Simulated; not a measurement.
**Run report: LaMg3, single-point calculation**

LaMg3 (Fm-3m, 16 atoms in the cell), computed with DFT, PBE, dispersion d4, plane waves, PAW, no spin polarisation.

The structure was built on a prototype by a generator; it need not be a known phase. Figures and captions count atoms from 1; the log counts them from 0 in places.

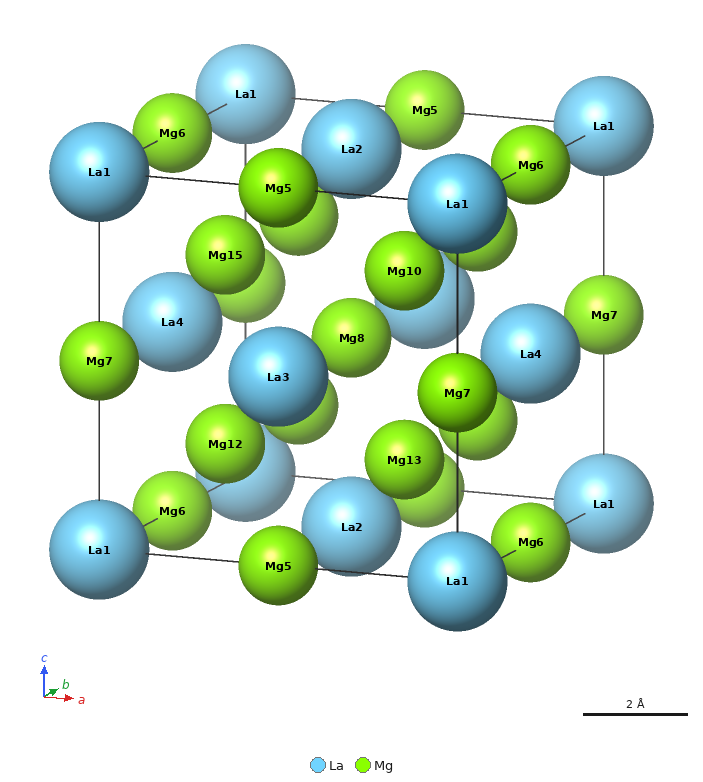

Fig. 1: The structure as given in the input (spheres-only view of the cell of the calculation, set on other vectors, seen slightly off an axis; atoms are numbered from 1 in the order of the input). An atom can appear more than once, as a periodic image.

### Input
```yaml
crystal:
  lattice:
    - [0.0, 0.0, -7.5067033157]
    - [7.5067033157, 0.0, 0.0]
    - [0.0, -7.5067033157, 0.0]
  atoms:
    - { symbol: La, position: [1.0, 0.0, 1.0] }
    - { symbol: La, position: [1.0, 0.5, 0.5] }
    - { symbol: La, position: [0.5, 0.5, 1.0] }
    - { symbol: La, position: [0.5, 0.0, 0.5] }
    - { symbol: Mg, position: [0.0, 0.5, 0.0] }
    - { symbol: Mg, position: [0.0, 0.0, 0.5] }
    - { symbol: Mg, position: [0.5, 0.0, 0.0] }
    - { symbol: Mg, position: [0.5, 0.5, 0.5] }
    - { symbol: Mg, position: [0.25, 0.25, 0.25] }
    - { symbol: Mg, position: [0.25, 0.75, 0.75] }
    - { symbol: Mg, position: [0.75, 0.75, 0.25] }
    - { symbol: Mg, position: [0.75, 0.25, 0.75] }
    - { symbol: Mg, position: [0.75, 0.75, 0.75] }
    - { symbol: Mg, position: [0.75, 0.25, 0.25] }
    - { symbol: Mg, position: [0.25, 0.25, 0.75] }
    - { symbol: Mg, position: [0.25, 0.75, 0.25] }
basis:
  ecutwfc: 420
kpoints:
  mp_grid: { grid: [4, 4, 4] }
hamiltonian:
  xc: pbe
  dispersion: d4
scf:
  occupations: { method: gaussian, width: 0.05 }
output:
  forces: true
  eigenvalues: true
  stress: true
```

Hardware: 8 threads of AMD EPYC (Zen 3), 32 GiB of memory available, shared host.

Run as:
```bash
dft run input.yaml --threads 8 --pin off --max-ram 14336MiB --backend cpu --events-out ev --progress --plain --runs-dir out
```

### What the program printed
```
Engine: dft, x86_64-unknown-linux-gnu
Pseudopotentials: kind: paw
Pseudopotential: La, paw, valence charge 11, recommended cutoff 420 eV (normal), La.paw
Pseudopotential: Mg, paw, valence charge 10, recommended cutoff 420 eV (normal), Mg.paw
Functional definition: PBE
  parameter kappa = 0.804
  parameter beta = 0.06672455060314922
  exchange = pbe_x(kappa = kappa, mu = beta*pi^2/3)
  correlation = pbe_c(beta = beta)
Crystal: 16 atoms, lattice volume = 423.007 Å³
Basis set: ecut = 420 eV, 8289 PW (Γ), exchange–correlation on 108×108×108 points (8 copies of the dense FFT grid, shifted against one another)
Bands: 99, of which v1, the nominal top of the filled ones, is band 82 counted from 1 (81 counted from 0)
Symmetry: 192 space group operations
Space group: Fm-3m (ITA 225), of the structure as read, at distance tolerance 7.5e-5 Å
k-points: 10 of 64
Non-local potential: La, projectors of the file, l = 0: 3, l = 1: 2, l = 2: 2, l = 3: 3
Non-local potential: Mg, projectors of the file, l = 0: 3, l = 1: 2, l = 2: 1
PAW form: soft (Blöchl's): semilocal exchange-correlation on the pseudo side does not see the compensation charge
PAW one-centre angular grid: La, 590 points (default); XC on 64 Gauss nodes
PAW one-centre angular grid: Mg, 110 points (default); XC on 64 Gauss nodes
Initial density: superposition of atomic densities (neutral atoms: chi_scale 0, normalization atom), corrected by the library's trained network
Initial wavefunctions: pseudopotential atomic-orbital guess
Functional: x = pbe(κ = 0.804, μ = 0.2195149727645171), c = pbe(β = 0.06672455060314922)
SCF iter   1: F=—  HF=-48090.948007 eV  |F-HF|=—  |Δ(HF+E_count)|=         —  Δρ=1.48e-3  dr2=2.25e-2  ethr=1.77e-3  ⟨swp⟩=12.5  Hψ=4604  notcnv=0
preconditioner: auto → Resta (q_TF=auto, 2.330 Å⁻¹)  ε∞=12.0  [insulator: Δε(μ)=0.056 eV  Ē_g=3.268 eV  σ=0.050 eV  W_gap=0.54  n_scr=80 (ndim 8)  ℏωp=10.8 eV  f_vac=0.000  D(μ)=8.43/eV (n_scr^D=56)  ε∞_Penn≈12.0]
SCF iter   2: F=—  HF=-48090.943446 eV  |F-HF|=—  |Δ(HF+E_count)|=   4.56e-3  Δρ=9.26e-4  dr2=8.66e-3  ethr=1.37e-5  ⟨swp⟩=2.6  Hψ=1531  notcnv=0  defer=5
SCF iter   3: F=—  HF=-48090.941653 eV  |F-HF|=—  |Δ(HF+E_count)|=   1.79e-3  Δρ=1.05e-4  dr2=6.37e-5  ethr=5.28e-6  ⟨swp⟩=2.3  Hψ=1114  notcnv=0  defer=5
automatic band count: iteration 3 solves 95 bands in place of 99: the levels show a gap, and the empty bands left out lie too high to hold charge; the band table lists the bands solved (type scf.n_extra_bands for more)
SCF iter   4: F=—  HF=-48090.942112 eV  |F-HF|=—  |Δ(HF+E_count)|=   4.59e-4  Δρ=4.30e-5  dr2=9.02e-6  ethr=3.88e-8  ⟨swp⟩=4.1  Hψ=1973  notcnv=0  defer=102
automatic band count: iteration 4 solves 99 bands in place of 95: the levels no longer show a gap clear of their residuals, so the SCF keeps every band
SCF iter   5: F=—  HF=-48090.942111 eV  |F-HF|=—  |Δ(HF+E_count)|=   1.40e-6  Δρ=5.78e-6  dr2=2.48e-7  ethr=5.50e-9  ⟨swp⟩=2.0  Hψ=1318  notcnv=0  defer=102
SCF iter   6: F=-48090.942111 eV  HF=-48090.942111 eV  |F-HF|=1.06e-8  |Δ(HF+E_count)|=   3.66e-8  Δρ=2.11e-6  dr2=2.21e-8  ethr=6.10e-11  ⟨swp⟩=26.6  Hψ=7411  notcnv=0
WARN: dispersion: an atom stands within reach of a switch of its C6 between two reference coordination numbers of its element: through that C6 alone, e_disp changes by 0.025 eV or more while the distances to its neighbours run over a stretch of 0.05 Å that contains this geometry (sites counted from 0 in the run's list of atoms or, in a supercell that it derives, in that cell's: here a list of 16) — site 4 (Mg): coordination number 8.049 (about 7.26 to 8.84 with every neighbour 0.05 Å farther or nearer), switch near 7.813 between the references 13.956 (weight 1.00) and 1.670 (weight 0.00), e_disp changing by some 0.12 eV; site 5 (Mg): coordination number 8.049 (about 7.26 to 8.84 with every neighbour 0.05 Å farther or nearer), switch near 7.813 between the references 13.956 (weight 1.00) and 1.670 (weight 0.00), e_disp changing by some 0.12 eV; site 6 (Mg): coordination number 8.049 (about 7.26 to 8.84 with every neighbour 0.05 Å farther or nearer), switch near 7.813 between the references 13.956 (weight 1.00) and 1.670 (weight 0.00), e_disp changing by some 0.12 eV; site 7 (Mg): coordination number 8.049 (about 7.26 to 8.84 with every neighbour 0.05 Å farther or nearer), switch near 7.813 between the references 13.956 (weight 1.00) and 1.670 (weight 0.00), e_disp changing by some 0.12 eV; some 0.46 eV in sum. This is how the published method behaves, and the energy and the forces stay consistent. Where you compare this geometry's total energy with another's, compare their components.e_disp too, and, where the geometries are yours to choose, keep both on one side of the switch, which a site's coordination number tells: a relaxation that ends in reach of it can search the other side under relax.adjacent_minimum: search, except where no move that the cell, the constraints and the symmetry allow carries the atom there
SCF 1 converged in 6 iterations: F = -48090.942111 eV  dr2 = 2.21e-8
  greatest PAW one-centre occupation: 1.000 electrons in one spin orbital (limit 2), on the Mg atom at site 15 (counted from 0), in its partial waves of l = 0
```

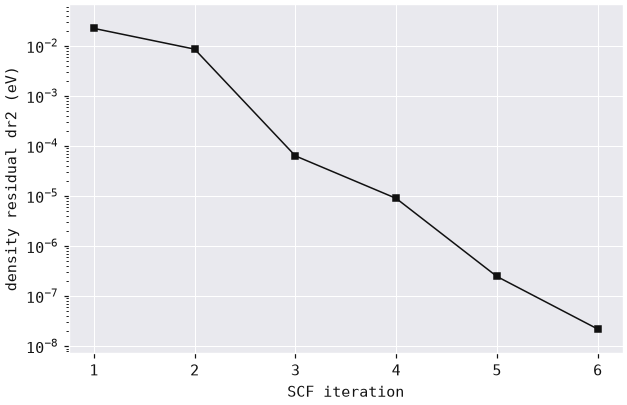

Fig. 2: Convergence of the self-consistent field: density residual dr2 against the SCF iteration. The residual falls at every step.

```
SCF converged after 6 iterations
Free energy (F): -48090.942111 eV
Harris-Foulkes:  -48090.942111 eV  (|F-HF|=1.06e-8)
Internal energy: -48090.930224 eV  (E = F + TS)
E sigma→0 (E₀):  -48090.936167 eV
Entropy (-TS):   -0.011887 eV (-0.743 meV/atom)
Fermi energy:    7.436211 eV
--- Per-component energies (eV) ---
  E_band       = -4394.699006
  E_kinetic    = 1667.526249
  E_local      = -20961.572591  (includes V_loc(G=0)·N_el)
  E_nonlocal   = 1526.844834
  E_hartree    = 7495.482367
  E_xc         = -898.411215
  E_vxc        = -1030.242949  (∫ρ·V_xc dr)
  E_paw        = -25172.537392  (= ΣΔE_a)
  E_vpaw       = -588.219450  (= ΣTr[D̂ρ^β])
  E_aug_tail   = -0.000040  (compensation charges beyond the density's cutoff)
  E_ewald      = -11745.529984
  E_disp       = -2.732452  (pairwise vdW)
  E_smearing   = -0.011887  (= −TS)
  E_closure    = -0.000000  (closes the sum)
  Σ components = -48090.942111   (vs F -48090.942111, Δ=0.00e0)
--- Forces (eV/Å), atoms counted from 1 ---
  atom   1  La    -0.00000000     0.00000000     0.00000000
  atom   2  La     0.00000000     0.00000000     0.00000000
  atom   3  La     0.00000000     0.00000000     0.00000000
  atom   4  La     0.00000000    -0.00000000     0.00000000
  atom   5  Mg     0.00000000     0.00000000     0.00000000
  atom   6  Mg     0.00000000     0.00000000     0.00000000
  atom   7  Mg     0.00000000     0.00000000     0.00000000
  atom   8  Mg     0.00000000     0.00000000    -0.00000000
  atom   9  Mg     0.00000000     0.00000000    -0.00000000
  atom  10  Mg    -0.00000000    -0.00000000     0.00000000
  atom  11  Mg    -0.00000000     0.00000000     0.00000000
  atom  12  Mg    -0.00000000    -0.00000000    -0.00000000
  atom  13  Mg    -0.00000000    -0.00000000     0.00000000
  atom  14  Mg     0.00000000    -0.00000000    -0.00000000
  atom  15  Mg     0.00000000    -0.00000000     0.00000000
  atom  16  Mg     0.00000000    -0.00000000    -0.00000000
  max |Σ_I F_I| component: 1.37e-18 eV/Å
--- Stress (GPa, compression-positive) ---
       -0.951355       0.000000       0.000000
        0.000000      -0.951355       0.000000
        0.000000      -0.000000      -0.951355
  P = ⅓ Tr σ = -0.9514 GPa (-9.514 kbar)
--- Band table (eV; the first three rows and the last of 10) ---
  k-point 0: bands = ["-68.2773", "-68.2772", "-68.2772", "-68.2772", "-68.2772", "-68.2772", "-68.2772", "-68.2771", "-68.2498", "-68.2498", "-68.2498", "-68.2498", "-35.0349", "-35.0349", "-35.0349", "-35.0349", "-35.0349", "-35.0349", "-35.0338", "-35.0338", "-35.0338", "-35.0332", "-35.0332", "-35.0332", "-35.0321", "-35.0321", "-35.0321", "-35.0310", "-35.0310", "-35.0310", "-35.0310", "-35.0310", "-35.0310", "-35.0308", "-35.0308", "-35.0308", "-35.0018", "-35.0018", "-35.0018", "-35.0009", "-35.0009", "-35.0009", "-35.0004", "-35.0004", "-35.0004", "-35.0004", "-35.0004", "-35.0004", "-25.5284", "-25.5250", "-25.5250", "-25.5250", "-9.3239", "-9.3239", "-9.3239", "-9.2808", "-9.2808", "-9.2808", "-9.2808", "-9.2808", "-9.2808", "-9.2566", "-9.2566", "-9.2566", "1.6716", "3.9366", "3.9366", "3.9366", "4.6916", "4.6916", "4.6916", "5.1019", "5.1019", "5.1019", "6.5886", "6.5886", "6.5886", "7.1231", "7.1231", "7.1231", "7.1231", "7.1231", "7.1231", "8.1862", "8.1862", "8.2228", "8.2819", "8.2819", "8.2819", "8.5385", "8.5385", "8.5385", "8.9256", "8.9256", "8.9256", "8.9947", "8.9947", "8.9947", "9.0354"]
  k-point 1: bands = ["-68.2773", "-68.2773", "-68.2772", "-68.2772", "-68.2772", "-68.2772", "-68.2772", "-68.2771", "-68.2498", "-68.2498", "-68.2498", "-68.2498", "-35.0350", "-35.0350", "-35.0347", "-35.0347", "-35.0343", "-35.0343", "-35.0336", "-35.0336", "-35.0335", "-35.0335", "-35.0335", "-35.0329", "-35.0323", "-35.0318", "-35.0318", "-35.0316", "-35.0316", "-35.0312", "-35.0311", "-35.0311", "-35.0310", "-35.0310", "-35.0308", "-35.0308", "-35.0017", "-35.0016", "-35.0016", "-35.0011", "-35.0009", "-35.0009", "-35.0006", "-35.0006", "-35.0005", "-35.0005", "-35.0004", "-35.0004", "-25.5279", "-25.5255", "-25.5250", "-25.5250", "-9.3176", "-9.3176", "-9.3146", "-9.2872", "-9.2872", "-9.2812", "-9.2812", "-9.2773", "-9.2773", "-9.2670", "-9.2601", "-9.2601", "1.8787", "3.2953", "4.1050", "4.1050", "4.7222", "4.7222", "4.9959", "4.9959", "5.2420", "5.2610", "6.2168", "6.3443", "6.3443", "6.6115", "6.6115", "6.9634", "6.9634", "7.2860", "7.4269", "7.4269", "8.2809", "8.5187", "8.6525", "8.6525", "8.6613", "8.6613", "8.7565", "8.7565", "8.8135", "8.8358", "8.8892", "8.9632", "8.9930", "8.9930", "9.0090"]
  k-point 2: bands = ["-68.2773", "-68.2773", "-68.2772", "-68.2772", "-68.2772", "-68.2772", "-68.2771", "-68.2771", "-68.2498", "-68.2498", "-68.2498", "-68.2498", "-35.0351", "-35.0351", "-35.0342", "-35.0342", "-35.0342", "-35.0342", "-35.0335", "-35.0335", "-35.0330", "-35.0330", "-35.0330", "-35.0330", "-35.0329", "-35.0329", "-35.0320", "-35.0320", "-35.0314", "-35.0314", "-35.0314", "-35.0314", "-35.0309", "-35.0309", "-35.0309", "-35.0309", "-35.0014", "-35.0014", "-35.0011", "-35.0011", "-35.0011", "-35.0011", "-35.0007", "-35.0007", "-35.0007", "-35.0007", "-35.0004", "-35.0004", "-25.5267", "-25.5267", "-25.5250", "-25.5250", "-9.3024", "-9.3024", "-9.3024", "-9.3024", "-9.2915", "-9.2915", "-9.2817", "-9.2817", "-9.2687", "-9.2687", "-9.2687", "-9.2687", "2.4626", "2.4626", "4.3473", "4.3473", "4.8260", "4.8260", "4.8260", "4.8260", "5.6433", "5.6433", "5.7563", "5.7563", "6.1702", "6.1702", "6.7290", "6.7290", "6.7290", "6.7290", "8.0802", "8.0802", "8.0802", "8.0802", "8.5318", "8.5318", "8.8353", "8.8353", "8.8771", "8.8771", "8.8771", "8.8771", "8.8852", "8.8852", "8.9916", "8.9916", "9.0261"]
  k-point 9: bands = ["-68.2772", "-68.2772", "-68.2772", "-68.2772", "-68.2772", "-68.2772", "-68.2772", "-68.2772", "-68.2498", "-68.2498", "-68.2498", "-68.2498", "-35.0333", "-35.0333", "-35.0333", "-35.0333", "-35.0333", "-35.0333", "-35.0333", "-35.0333", "-35.0329", "-35.0329", "-35.0329", "-35.0329", "-35.0322", "-35.0322", "-35.0322", "-35.0322", "-35.0322", "-35.0322", "-35.0322", "-35.0322", "-35.0322", "-35.0322", "-35.0322", "-35.0322", "-35.0012", "-35.0012", "-35.0012", "-35.0012", "-35.0007", "-35.0007", "-35.0007", "-35.0007", "-35.0007", "-35.0007", "-35.0007", "-35.0007", "-25.5258", "-25.5258", "-25.5258", "-25.5258", "-9.3270", "-9.3270", "-9.3270", "-9.3270", "-9.2660", "-9.2660", "-9.2660", "-9.2660", "-9.2660", "-9.2660", "-9.2660", "-9.2660", "3.6368", "3.6368", "3.6368", "3.6368", "3.9068", "3.9068", "3.9068", "3.9068", "6.4428", "6.4428", "6.4428", "6.4428", "6.4428", "6.4428", "6.4428", "6.4428", "8.0350", "8.0350", "8.0350", "8.0350", "8.6056", "8.6056", "8.6056", "8.6056", "8.6056", "8.6056", "8.6056", "8.6056", "8.7113", "8.7113", "8.7113", "8.7113", "8.8929", "8.8929", "8.8929"]
```

### Key numbers

```csv
quantity,value
outcome,converged
space group (tolerance 0.01 Å),Fm-3m (225)
electrons treated,164
free energy,−48090.9421 eV
Fermi energy,7.436 eV
gap on the k-point mesh,none (metallic)
pressure,−0.95 GPa
largest force (length of the vector),under 0.001 eV/Å
wall time,3.7 s (CPU time 27 s)
peak memory,2.1 GiB
```

### Notes

Settings chosen away from the usual ones: hamiltonian.dispersion set to d4.
